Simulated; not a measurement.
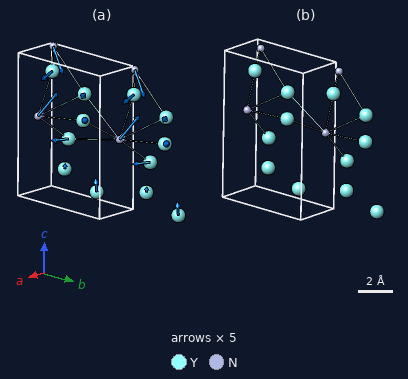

The structure of a crystal of Y₃N (a generated structure, set up in P1) (coarse preliminary run) before (left) and after (right) a relaxation, at one scale. The blue arrows give the displacements (the part carried along by the change of the cell is left out), magnified 5 times.

A ball-and-stick model of the cell of the calculation, reduced to other axes, repeated 1 × 2 × 1 with one cell outlined, seen slightly off an axis. Lengths and directions refer to the drawn axes.

All numbers below come from an electronic-structure code, DFT PBE, scalar-relativistic, plane waves, PAW.

The input:
```yaml
crystal:
  lattice:
    - [-0.061010785, 3.6627834901, 3.649395705]
    - [3.5972526951, 3.6212448743, -0.0194721691]
    - [-3.521901664, 7.1866108866, -3.4494288264]
  atoms:
    - { symbol: "Y", position: [0.3760864438, 0.3662501349, 0.8889039597] }
    - { symbol: "Y", position: [0.8876561385, 0.8457500653, 0.3834385902] }
    - { symbol: "Y", position: [0.095633188, 0.1615062891, 0.6342499171] }
    - { symbol: "Y", position: [0.5995021371, 0.6636775401, 0.0939172956] }
    - { symbol: "Y", position: [0.7664840078, 0.7303913332, 0.74549011] }
    - { symbol: "Y", position: [0.2261277469, 0.2401777695, 0.2474596476] }
    - { symbol: "N", position: [0.0422608738, -0.0204355754, 0.9812578418] }
    - { symbol: "N", position: [0.506249464, 0.5126824434, 0.5252826379] }
basis:
  ecutwfc: 420
kpoints:
  mp_grid: { grid: [6, 6, 6] }
hamiltonian:
  xc: pbe
scf:
  occupations: { method: gaussian, width: 0.2 }
  lower_state_search: "off"
output:
  forces: true
  stress: true
  eigenvalues: true
relax:
  adjacent_minimum: "off"
  f_tol: 0.025
  max_steps: 60
  cell: { stress_tol: 0.25 }
```

Command:
```bash
dft run input.yaml --threads 1 --pin off --max-ram 2048MiB --backend cpu --events-out ev --progress --plain --runs-dir out
```

Q: Summarise the run.

A: The run was cut off at its time limit before the relaxation converged, so the last structure is only a point on the way. The energy falls by 245 meV per atom in 2 geometry steps. The largest force component goes from 0.95 to 2.1 eV/Å. The pressure goes from 0.70 to 1.04 GPa. The largest move relative to the cell is that of N8, 0.40 Å along [−1 2 2]. Largest moves by element: N 0.40 Å, Y 0.23 Å. The drawn cell changes as follows: a 5.104 → 5.176 Å (+1.4 %), b 5.171 → 4.980 Å (−3.7 %), c 8.648 → 8.860 Å (+2.5 %), α 106.6° → 106.2°, β 90.6° → 92.3°, γ 119.4° → 119.1°; the volume changes by +0.1 %. Near-neighbour distances that change, for instance: Y4–N7 3.349 → 3.793 Å, Y1–N8 2.966 → 2.539 Å, Y5–N8 3.329 → 2.935 Å, Y2–N8 3.382 → 3.759 Å. Among the angles between lasting bonds that change: Y1–N8–Y2 114.9° → 132.5°, Y3–N7–Y4 115.1° → 130.5°, Y1–N7–Y1 117.5° → 131.0°. The space group stays P1 (No. 1).

Run time: the PBE cell relaxation behind this (8 atoms in its input) was stopped at its time limit after 9.5 min of wall time on one thread of Arm Neoverse N1, with a peak memory of 0.87 GiB. The host was shared, so the time is rough. The program was a development build.
